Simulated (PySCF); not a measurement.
Geometry relaxation of C2H2O2 (charge +1)

System: C2H2O2, charge +1, multiplicity 2.
Method: PBE0-D3(BJ)/def2-SVP geometry optimisation, gas phase (PySCF 2.14.0).

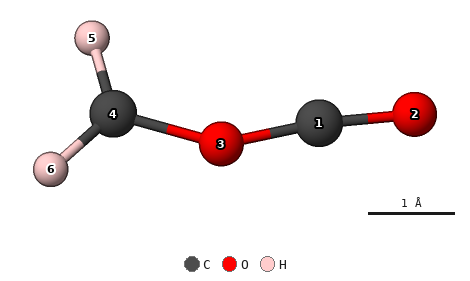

Figure 1. The input geometry (ball-and-stick view, seen at a tilt; atoms are numbered from 1 in the order of the input).

**Results in brief**

```json
{"quantity": "outcome", "value": "converged"}
{"quantity": "total energy", "value": "−227.024385 hartree"}
{"quantity": "⟨S²⟩", "value": "0.755"}
{"quantity": "point group", "value": "Cs"}
{"quantity": "hardware", "value": "1 CPU thread, shared host"}
{"quantity": "wall time", "value": "10 s"}
{"quantity": "peak memory", "value": "0.58 GiB"}
```

**Input**
```
{"job": {"xc": "PBE0", "basis": "def2-SVP", "d3": "d3bj", "grid": 1, "kind": "geom"}, "charge": 1, "multiplicity": 2}
C      0.000362     0.263198    -0.247839
O      1.101846     0.153210    -0.478948
O     -1.116399     0.487548     0.105839
C     -2.413650     0.224756    -0.035138
H     -2.753260    -0.500189    -0.763158
H     -3.075963     0.777793     0.616968
```

The first line tells a small driver script what to run in PySCF; the rest is the geometry in Å.

Launched with:
```bash
OMP_NUM_THREADS=1 python <driver script> task.json out
```

**What the program printed**
```
step   0  E = -227.01834462  max force = 0.051489
step   1  E = -227.02413082  max force = 0.008273
step   2  E = -227.02437389  max force = 0.001308
step   3  E = -227.02438477  max force = 0.000394
optimisation converged
```

**Trajectory as extended XYZ (Å, eV, eV/Å), 4 frames, from step=0 to step=3**
```
6
Properties=species:S:1:pos:R:3:forces:R:3 step=0 energy=-6177.48381
C     0.0004    0.2632   -0.2478    0.3589   0.0663   0.0357
O     1.1018    0.1532   -0.4789    0.1206  -0.1440  -0.1599
O    -1.1164    0.4875    0.1058    1.7708   0.5916   0.4301
C    -2.4137    0.2248   -0.0351   -2.6477  -0.5178  -0.2690
H    -2.7533   -0.5002   -0.7632    0.2876  -0.3065  -0.3529
H    -3.0760    0.7778    0.6170    0.1097   0.3104   0.3160
6
Properties=species:S:1:pos:R:3:forces:R:3 step=1 energy=-6177.64126
C    -0.0102    0.2451   -0.2586   -0.3044   0.0178   0.0413
O     1.0345    0.0084   -0.6076    0.4254  -0.1160  -0.1454
O    -1.0813    0.5626    0.1751    0.0433   0.1853   0.1809
C    -2.4526    0.2558   -0.0054    0.0044  -0.0897  -0.0926
H    -2.6669   -0.4903   -0.7684   -0.0651  -0.0285  -0.0248
H    -3.0668    0.8419    0.6705   -0.1037   0.0311   0.0405
6
Properties=species:S:1:pos:R:3:forces:R:3 step=2 energy=-6177.64787
C    -0.0192    0.2210   -0.2623    0.0659  -0.0023   0.0021
O     1.0061   -0.0707   -0.6371   -0.0673   0.0038   0.0151
O    -1.0648    0.5960    0.1995    0.0148   0.0004  -0.0121
C    -2.4411    0.2785    0.0034   -0.0075   0.0096   0.0170
H    -2.6520   -0.4677   -0.7624   -0.0018   0.0022  -0.0014
H    -3.0692    0.8702    0.6665   -0.0041  -0.0136  -0.0208
6
Properties=species:S:1:pos:R:3:forces:R:3 step=3 energy=-6177.64817
C    -0.0185    0.2105   -0.2474    0.0073  -0.0027   0.0002
O     1.0031   -0.1008   -0.6150   -0.0169   0.0046   0.0111
O    -1.0635    0.6038    0.2012   -0.0072   0.0007  -0.0047
C    -2.4398    0.2851   -0.0019    0.0141  -0.0202  -0.0059
H    -2.6454   -0.4581   -0.7724    0.0013   0.0079   0.0012
H    -3.0755    0.8873    0.6434    0.0015   0.0097  -0.0019
```

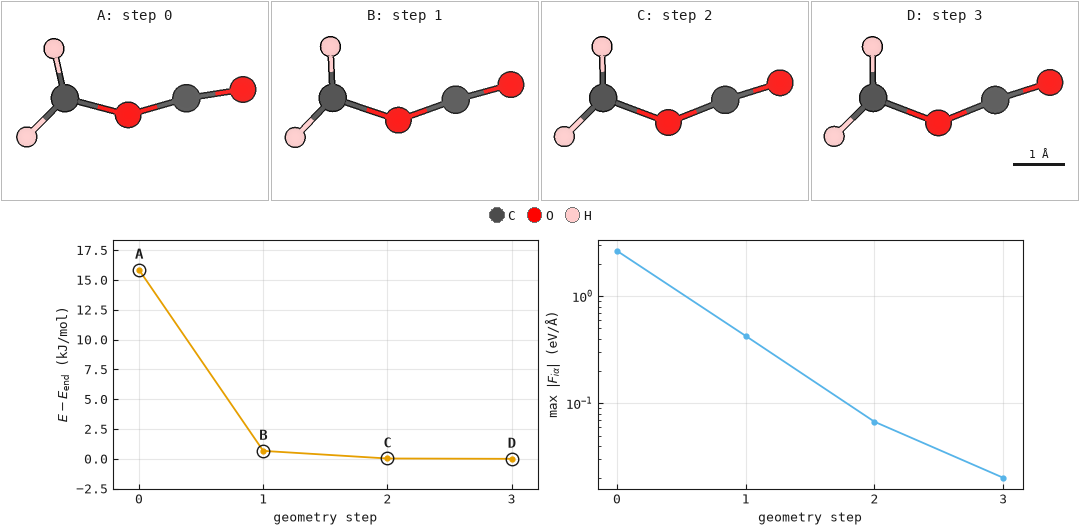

Figure 2. Frames of the relaxation (ball-and-stick view, seen at a tilt) above the curves, on which the letters mark them (steps are counted from 0).

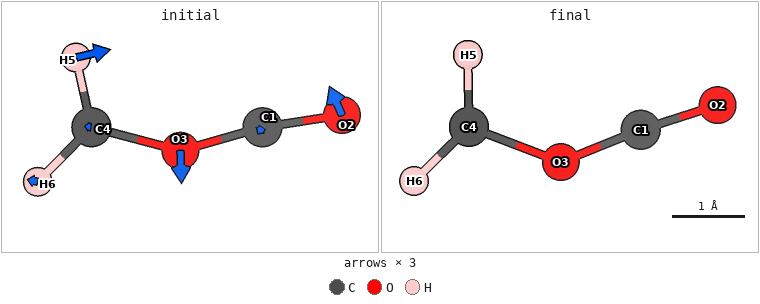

Figure 3. Before (left) and after (right) the relaxation, at one scale (ball-and-stick view, seen at a tilt). The blue arrows give the displacements, magnified 3 times. The energy falls by 15.9 kJ/mol in 3 geometry steps. The largest force component goes from 2.6 to 0.02 eV/Å. The largest move after the best rigid fit is that of H5, 0.17 Å. By element the largest moves are H 0.17 Å, O 0.16 Å, C 0.04 Å. Distances before and after: O3–C4 1.331 → 1.427 Å, C1–O3 1.193 → 1.203 Å, C4–H5 1.082 → 1.090 Å. Among the angles that change: C1–O3–C4 147.6° → 135.3°, H5–C4–H6 123.8° → 133.4°, O3–C4–H5 120.6° → 115.8°. (Atoms are counted from 1 in the order of the input.)

Hardware used: one thread of Arm Neoverse N1. The machine was shared with other jobs.
